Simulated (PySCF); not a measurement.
## Ta: atomic calculation

System: Ta, configuration 1s2 2s2 2p6 3s2 3p6 3d10 4s2 4p6 4d10 4f14 5s2 5p6 5d3 6s2, multiplicity 4.
Method: unrestricted HF, def2-SVP with ECP60, scalar-relativistic core potential (PySCF).

## Input
```python
from pyscf import gto, scf, dft, mp, cc
import basis_set_exchange as bse
txt = bse.get_basis("def2-SVP", elements=["Ta"], fmt="nwchem", header=False)
cut = txt.index("\nECP")
mol = gto.M(atom="Ta 0 0 0", charge=0, spin=3, symmetry="D2h",
            basis=gto.basis.parse(txt[:cut]),
            ecp={"Ta": gto.basis.parse_ecp(txt[cut:])})
mf = scf.UHF(mol)
mf.irrep_nelec = {'Ag': (2, 2), 'B1g': (1, 0), 'B2g': (1, 0), 'B3g': (1, 0), 'B1u': (1, 1), 'B2u': (1, 1), 'B3u': (1, 1)}
mf.kernel()
```

The script is an equivalent of what the driver set up; the driver started from orbitals of its own, so the log can be shorter than this script's would be, and it computed the properties (radii, ⟨L²⟩, response) afterwards. It held the occupations shell by shell, which the script's counts by irreducible representation don't always enforce.

Hardware: 1 thread of Arm Neoverse V2, 23 GiB of memory available, shared host.

The run was one of a batch that the task file lists, launched with:
```bash
OMP_NUM_THREADS=1 python <driver script> TASK.json OUT
```

## Output (extracts)
```
damping factor = 0
level_shift factor = 0
DIIS = <class 'pyscf.scf.diis.CDIIS'>
diis_start_cycle = 1
diis_space = 10
diis_damp = 0
SCF conv_tol = 1e-09
SCF conv_tol_grad = None
number electrons alpha = 8  beta = 5
cycle= 1 E= -56.2857083627992  delta_E= -0.00349  |g|= 0.015  |ddm|= 0.0418
cycle= 2 E= -56.285803363764  delta_E= -9.5e-05  |g|= 0.00259  |ddm|= 0.00763
cycle= 3 E= -56.2858067703528  delta_E= -3.41e-06  |g|= 0.000199  |ddm|= 0.003
cycle= 4 E= -56.2858068665495  delta_E= -9.62e-08  |g|= 6.62e-05  |ddm|= 0.00134
cycle= 5 E= -56.2858068772012  delta_E= -1.07e-08  |g|= 1e-05  |ddm|= 0.000673
cycle= 6 E= -56.2858068774734  delta_E= -2.72e-10  |g|= 2.07e-06  |ddm|= 0.00013
converged SCF energy = -56.2858068774734  <S^2> = 3.7744719  2S+1 = 4.0122173
```

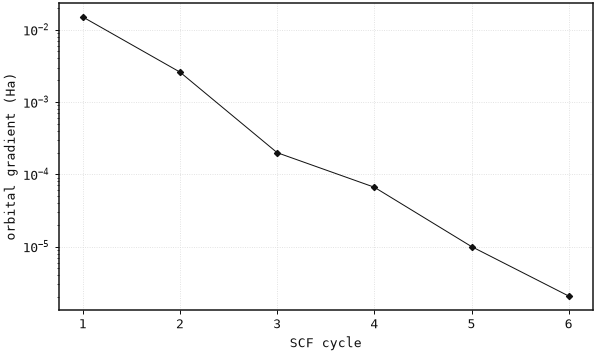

**Figure 1.** Convergence: orbital gradient against the SCF cycle. The residual falls at every step. It goes from 0.015 to 2.1×10⁻⁶ in 6 steps.

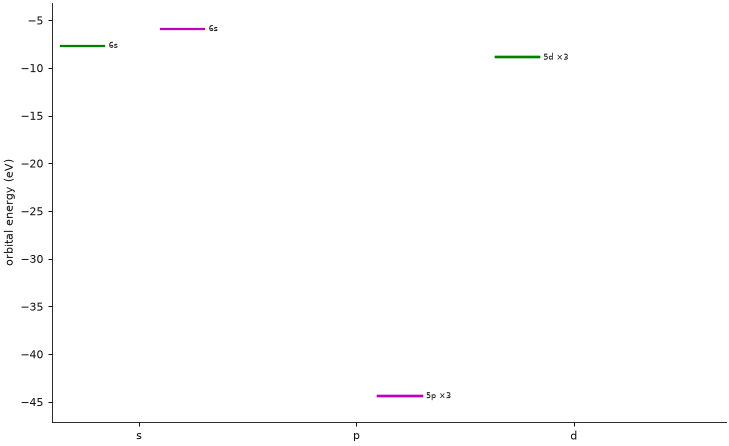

**Figure 2.** Orbital energies of the mean field, from the top down to −44.4 eV, by angular momentum, α spin at the left of each column and β at the right; ×n counts the orbitals under one label. The highest filled orbital is 6s β at −5.92 eV, the lowest empty one p α at 1.07 eV.

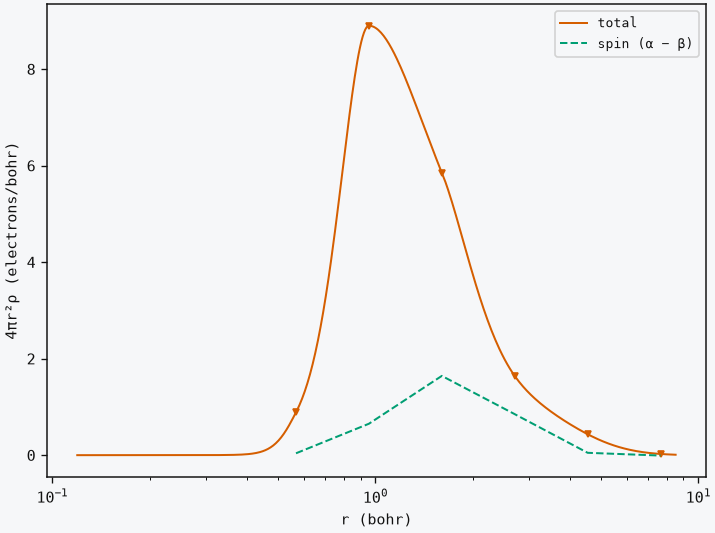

**Figure 3.** Spherically averaged radial density 4πr²ρ of the mean field (valence electrons alone, under a core potential) and its spin part; markers are the stored points, which are sparse, and the line is a monotone interpolation between them. The largest stored value is 8.90 electrons/bohr at r = 0.96 bohr. Root-mean-square radii of the shells: 5s 1.20, 5p 1.42, 5d 2.32, 6s 3.85 bohr.

## Key numbers

- outcome: converged
- total energy (valence electrons, under a core potential): −56.285807 hartree
- ⟨S²⟩: 3.774
- ⟨L²⟩: 12.03
- SCF iterations: 6

The PySCF run behind this needed 0.1 s of wall time on one thread of Arm Neoverse V2. The machine was shared with other jobs, which can slow a run. Work shared with other runs, such as the integrals, isn't counted.
